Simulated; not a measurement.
# Structure: Arsenene, 4 layers

Arsenene, 4 layers; a = 3.610 Å in the plane. The atoms were relaxed with PBE with D3(BJ) dispersion.

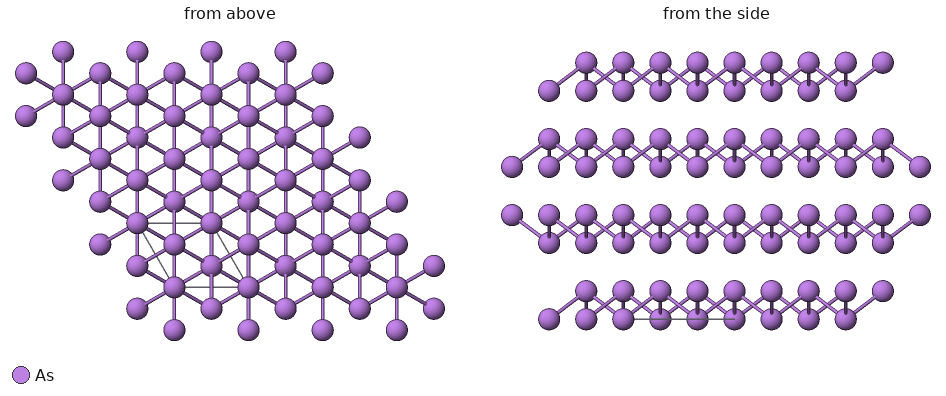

Four layers lie on one another. The gap between them, from the highest nuclei of one to the lowest of the next, measures 2.35 Å, and no bonds cross it. The closest atoms on its two sides are 3.14 Å apart. Each As has three As neighbours, 2.49 Å away.

The run (relaxation of atoms, PBE-D3(BJ), As, 8 atoms, k-mesh 12×12×1, cutoff 420 eV) took 96 s on 4 threads of Intel Xeon Platinum 8488C (Sapphire Rapids), shared host.
